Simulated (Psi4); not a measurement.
# Run report: GeH₂, geometry relaxation (part 1 of 3)

The run: geometry relaxation of GeH₂, SMILES [GeH2]. Method and program: PBE/6-311G**, RKS (Psi4 1.11).

The geometry comes from this level: PBE0-D4/def2-TZVP.

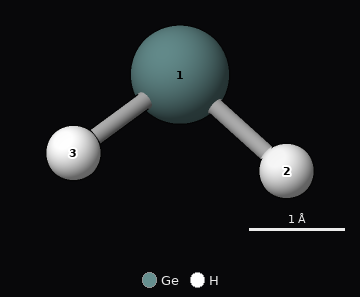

Fig. 1: The starting structure (ball-and-stick view, seen at a tilt; atoms are numbered from 1 in the order of the input). Sticks mark near contacts. Bond lengths as drawn: Ge–H 1.59 Å.

Input file (calc.dat):
```
memory 1.6 GB

molecule geom {
  0 1
  Ge    -0.570100     0.405100    -0.263700
  H      0.783000     0.743600     0.509000
  H     -0.212900    -1.148700    -0.245300
  symmetry c1
}

set {
  puream true
  scf_type pk
  dft_radial_points 99
  dft_spherical_points 590
  g_convergence gau_tight
  geom_maxiter 50
}

E, wfn = optimize("pbe/6-311G**", return_wfn=True)
```

Launched with:
```bash
psi4 -i calc.dat -o calc.out -n 1
```

What the program printed:
```
Psi4 1.11 release

gradient() will perform analytic gradient computation.

   => Loading Basis Set <=

    Name: 6-311G**
    Role: ORBITAL
    Keyword: BASIS

         ---------------------------------------------------------
                                   SCF
                              RKS Reference
                        1 Threads,   1525 MiB Core
         ---------------------------------------------------------

  ==> Geometry <==

    Molecular point group: c1
    Full point group: Cs

    Geometry (in Angstrom), charge = 0, multiplicity = 1:

       Center              X                  Y                   Z               Mass
    ------------   -----------------  -----------------  -----------------  -----------------
         GE          -0.024958252672     0.016208590655     0.000000000000    73.921177761000
         H            1.532865847906     0.356372112592    -0.000000000000     1.007825032230
         H            0.297752933533    -1.545227392759    -0.000000000000     1.007825032230

  Running in c1 symmetry.

  Rotational constants: A =      6.83497  B =      6.50645  C =      3.33333 [cm^-1]
  Rotational constants: A = 204907.26324  B = 195058.57099  C =  99930.83042 [MHz]
  Nuclear repulsion =   21.473702028079785

  Charge       = 0
  Multiplicity = 1
  Electrons    = 34
  Nalpha       = 17
  Nbeta        = 17

  ==> Algorithm <==

  SCF Algorithm Type is PK.
  DIIS enabled.
  MOM disabled.
  Fractional occupation disabled.
  Guess Type is SAD.
  Energy threshold   = 1.00e-08
  Density threshold  = 1.00e-08
  Integral threshold = 1.00e-12

  ==> Primary Basis <==

  Basis Set: 6-311G**
    Blend: 6-311G**
    Number of shells: 26
    Number of basis functions: 56
    Number of Cartesian functions: 59
    Spherical Harmonics?: true
    Max angular momentum: 2

  ==> DFT Potential <==

   => LibXC <=

    Version 7.1.2

   => Composite Functional: PBE <=

    PBE GGA Exchange-Correlation Functional

    Deriv               =              1
    GGA                 =           TRUE
    Meta                =          FALSE

    Exchange Hybrid     =          FALSE
    MP2 Hybrid          =          FALSE

   => Exchange Functionals <=

    1.0000     XC_GGA_X_PBE

   => Correlation Functionals <=

    1.0000     XC_GGA_C_PBE

   => LibXC Density Thresholds  <==

    XC_GGA_C_PBE:  1.00E-12
    XC_GGA_X_PBE:  1.00E-15

   => Molecular Quadrature <=

    Radial Scheme          =       TREUTLER
    Pruning Scheme         =           NONE
    Nuclear Scheme         =       TREUTLER

    Blocking Scheme        =         OCTREE
    BS radius alpha        =              1
    Pruning alpha          =              1
    Radial Points          =             99
    Spherical Points       =            590
    Total Points           =         167924
    Total Blocks           =           1304
    Max Points             =            256
    Max Functions          =             56
    Weights Tolerance      =       1.00E-15

  ==> Integral Setup <==

  Using in-core PK algorithm.
   Calculation information:
      Number of atoms:                   3
      Number of AO shells:              26
      Number of primitives:             46
      Number of atomic orbitals:        59
      Number of basis functions:        56

      Integral cutoff                 1.00e-12
      Number of threads:                 1

  Performing in-core PK
  Using 2548812 doubles for integral storage.
  We computed 61776 shell quartets total.
  Whereas there are 61776 unique shell quartets.

  ==> DiskJK: Disk-Based J/K Matrices <==

    J tasked:                  Yes
    K tasked:                   No
    wK tasked:                  No
    Memory [MiB]:              926
    Schwarz Cutoff:          1E-12

  Cached 100.0% of DFT collocation blocks in 0.213 [GiB].

  Minimum eigenvalue in the overlap matrix is 1.2841461079E-02.
  Reciprocal condition number of the overlap matrix is 2.8965035207E-03.
    Using symmetric orthogonalization.

  ==> Pre-Iterations <==

  SCF Guess: Superposition of Atomic Densities via on-the-fly atomic UHF (no occupation information).

   -------------------------
    Irrep   Nso     Nmo
   -------------------------
     A         56      56
   -------------------------
    Total      56      56
   -------------------------

  ==> Iterations <==

                        Total Energy        Delta E     RMS |[F,P]|

   @RKS iter SAD: -2074.56409718703571   -2.07456e+03   0.00000e+00
   @RKS iter   1: -2076.01006471366918   -1.44597e+00   6.20022e-02 DIIS/ADIIS
   @RKS iter   2: -2053.13059427953704    2.28795e+01   2.09739e-01 ADIIS
   @RKS iter   3: -2076.32277301513932   -2.31922e+01   6.32163e-02 DIIS/ADIIS
   @RKS iter   4: -2077.78279978656474   -1.46003e+00   2.08510e-03 DIIS/ADIIS
   @RKS iter   5: -2077.78479862063250   -1.99883e-03   6.33362e-04 DIIS/ADIIS
   @RKS iter   6: -2077.78590503789746   -1.10642e-03   1.33781e-04 DIIS/ADIIS
   @RKS iter   7: -2077.78595133825047   -4.63004e-05   3.04860e-05 DIIS
   @RKS iter   8: -2077.78595369464756   -2.35640e-06   1.39729e-06 DIIS
   @RKS iter   9: -2077.78595369852837   -3.88081e-09   1.52323e-07 DIIS
   @RKS iter  10: -2077.78595369859386   -6.54836e-11   8.92309e-09 DIIS
  Energy and wave function converged.

  ==> Post-Iterations <==

   Electrons on quadrature grid:
      Ntotal   =   34.0000001098 ; deviation = 1.098e-07

    Orbital Energies [Eh]
    ---------------------

    Doubly Occupied:

       1A   -397.050839     2A    -49.171296     3A    -43.787808
       4A    -43.783266     5A    -43.782312     6A     -5.975901
       7A     -4.201795     8A     -4.187934     9A     -4.184897
      10A     -1.100863    11A     -1.097458    12A     -1.095064
      13A     -1.086647    14A     -1.084401    15A     -0.473185
      16A     -0.279023    17A     -0.216542

    Virtual:

      18A     -0.145929    19A      0.007338    20A      0.029770
      21A      0.118081    22A      0.118832    23A      0.132533
      24A      0.197944    25A      0.307535    26A      0.311573
      27A      0.315323    28A      0.316624    29A      0.367509
      30A      0.476832    31A      0.577234    32A      0.792590
      33A      0.803253    34A      0.808035    35A      1.310648
      36A      1.356027    37A      1.438735    38A      1.526303
      39A      1.662300    40A      1.742236    41A      2.201407
      42A      2.206089    43A      2.206281    44A      2.231351
      45A      2.245618    46A      2.508946    47A      2.649550
      48A      4.275302    49A      4.379261    50A      4.387905
      51A      5.416878    52A     43.576673    53A    223.441985
      54A    223.524968    55A    223.526027    56A    841.799176

    Final Occupation by Irrep:
              A
    DOCC [    17 ]
    NA   [    17 ]
    NB   [    17 ]

  @RKS Final Energy: -2077.78595369859386

   => Energetics <=

    Nuclear Repulsion Energy =             21.4737020280797850
    One-Electron Energy =               -2937.9036144890869764
    Two-Electron Energy =                 918.0161559492416927
    DFT Exchange-Correlation Energy =     -79.3721971868284584
    Empirical Dispersion Energy =           0.0000000000000000
    VV10 Nonlocal Energy =                  0.0000000000000000
    Total Energy =                      -2077.7859536985938576

Computation Completed

Properties will be evaluated at   0.000000,   0.000000,   0.000000 [a0]

Properties computed using the SCF density matrix

 Multipole Moments:

 ------------------------------------------------------------------------------------
     Multipole            Electronic (a.u.)      Nuclear  (a.u.)        Total (a.u.)
 ------------------------------------------------------------------------------------

 L = 1.  Multiply by 2.5417464519 to convert [e a0] to [Debye]
 Dipole X            :         -1.9995971            1.9501117           -0.0494854
 Dipole Y            :          1.2985110           -1.2664574            0.0320536
 Dipole Z            :         -0.0000000           -0.0000000           -0.0000000
 Magnitude           :                                                    0.0589596

 ------------------------------------------------------------------------------------

	total time  =          5 seconds =       0.08 minutes

         ------------------------------------------------------------
                                   SCF GRAD
         ------------------------------------------------------------

  ==> Geometry <==

    Molecular point group: c1
    Full point group: Cs

    Geometry (in Angstrom), charge = 0, multiplicity = 1:

       Center              X                  Y                   Z               Mass
    ------------   -----------------  -----------------  -----------------  -----------------
         GE          -0.024958252672     0.016208590655     0.000000000000    73.921177761000
         H            1.532865847906     0.356372112592    -0.000000000000     1.007825032230
         H            0.297752933533    -1.545227392759    -0.000000000000     1.007825032230

  Nuclear repulsion =   21.473702028079785

  ==> Basis Set <==

  Basis Set: 6-311G**
    Blend: 6-311G**
    Number of shells: 26
    Number of basis functions: 56
    Number of Cartesian functions: 59
    Spherical Harmonics?: true
    Max angular momentum: 2

  ==> DirectJKGrad: Integral-Direct SCF Gradients <==

    Gradient:                    1
    J tasked:                  Yes
    K tasked:                   No
    wK tasked:                  No
    Integrals threads:           1
    Schwarz Cutoff:          1E-12

   => Molecular Quadrature <=

    Radial Scheme          =       TREUTLER
    Pruning Scheme         =           NONE
    Nuclear Scheme         =       TREUTLER

    Blocking Scheme        =         OCTREE
    BS radius alpha        =              1
    Pruning alpha          =              1
    Radial Points          =             99
    Spherical Points       =            590
    Total Points           =         167924
    Total Blocks           =           1304
    Max Points             =            256
    Max Functions          =             56
    Weights Tolerance      =       1.00E-15

  -Total Gradient:
     Atom            X                  Y                   Z
    ------   -----------------  -----------------  -----------------
       1        0.004958275526    -0.003241216143    -0.000000000205
       2       -0.003778935104    -0.000396632705     0.000000000103
       3       -0.001179421912     0.003637891352     0.000000000103

	total time  =          1 seconds =       0.02 minutes

    			-----------------------------------------

    			 OPTKING 3.0: for geometry optimizations

    			        with contributions from

    			-----------------------------------------

	                            ===> Fragment 1 <==

	 Z (Atomic Numbers)          Masses                          Geom
	      32.000000            73.921178         -0.04716426  0.03062980  0.00000000
	       1.000000             1.007825          2.89669664  0.67344569 -0.00000000
	       1.000000             1.007825          0.56267150 -2.92005657 -0.00000000

	 - Coordinate -           - BOHR/RAD -       - ANG/DEG -
	 R(1,2)           =         3.013226           1.594530
	 R(1,3)           =         3.013047           1.594436
	 B(2,1,3)         =         1.581974          90.640412

	        --- Internal Coordinate Step in ANG or DEG, aJ/ANG or AJ/DEG ---
	-------------------------------------------------------------------------------
	           Coordinate      Previous         Force          Change          New
	           ----------      --------        ------          ------        ------
	               R(1,2)       1.59453        0.03111        0.01499       1.60952
	               R(1,3)       1.59444        0.03132        0.01509       1.60952
	             B(2,1,3)      90.64041       -0.00010       -0.45110      90.18931
	-------------------------------------------------------------------------------

	                                 ==> Convergence Check <==

	Measures of convergence in internal coordinates in au.

	Criteria marked as inactive (o), active & met (*), and active & unmet ( ).

	----------------------------------------------------------------------------------------------~
	   Step    Total Energy     Delta E     Max Force     RMS Force      Max Disp      RMS Disp   ~
	----------------------------------------------------------------------------------------------~
	  Convergence Criteria              o    1.50e-05 *    1.00e-05 *    6.00e-05 *    4.00e-05 *~
	----------------------------------------------------------------------------------------------~
	     1   -2077.78595370   -2.08e+03 o    3.80e-03      3.18e-03      2.85e-02      2.36e-02    ~
	----------------------------------------------------------------------------------------------

Next Geometry in Ang
	Fragment 1 (Ang)

	   Ge  -0.0333668759   0.0217098198   0.0000000000
	    H   1.5404499887   0.3588559158  -0.0000000000
	    H   0.2985774160  -1.5532124252  -0.0000000000

    Structure for next step:
    Molecular point group: c1
    Full point group: Cs

    Geometry (in Angstrom), charge = 0, multiplicity = 1:

    GE          -0.025293047575     0.016427625738     0.000000000000
    H            1.548523816995     0.353573721756    -0.000000000000
    H            0.306651244269    -1.558494619282    -0.000000000000

gradient() will perform analytic gradient computation.

  ==> Geometry <==

    Molecular point group: c1
    Full point group: Cs

    Geometry (in Angstrom), charge = 0, multiplicity = 1:
```

Time and hardware: the Psi4 run behind this (3 atoms in its input) needed 23 s of wall time on one thread of Intel Xeon Platinum 8259CL (Skylake/Cascade Lake). The host was shared with other jobs, which can slow a run.
